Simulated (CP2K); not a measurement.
# Tetramethylsilane: bond lengths and angles

Tetramethylsilane (C₄H₁₂Si), its geometry optimised with PBE in CP2K. Hydrogen atoms carry no label.

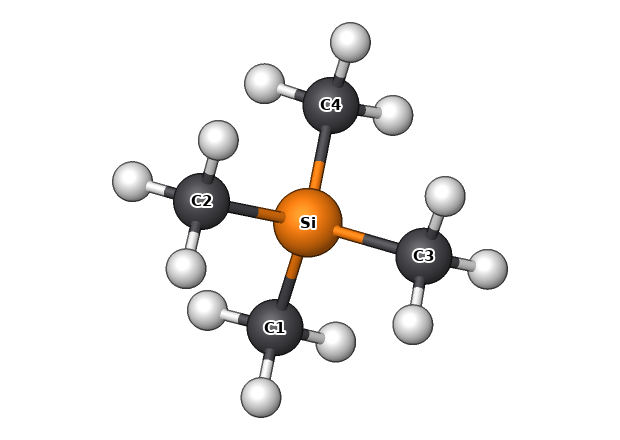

The atoms other than hydrogen don't lie in one plane. All four bonds without hydrogen measure 1.882 Å. The four neighbours of Si form a tetrahedron.

```
 bond  length (Å)
C1–Si       1.882
Si–C2       1.882
Si–C3       1.882
Si–C4       1.882
```

```
   angle  degrees
C1–Si–C2    109.4
C1–Si–C3    109.5
C1–Si–C4    109.5
C2–Si–C3    109.5
C2–Si–C4    109.5
C3–Si–C4    109.4
```

Run time: 71 s on 4 threads of AMD EPYC 7R32 (Zen 2), shared host (CP2K, relaxation, PBE, C4H12Si, 17 atoms, basis TZV2P-MOLOPT).
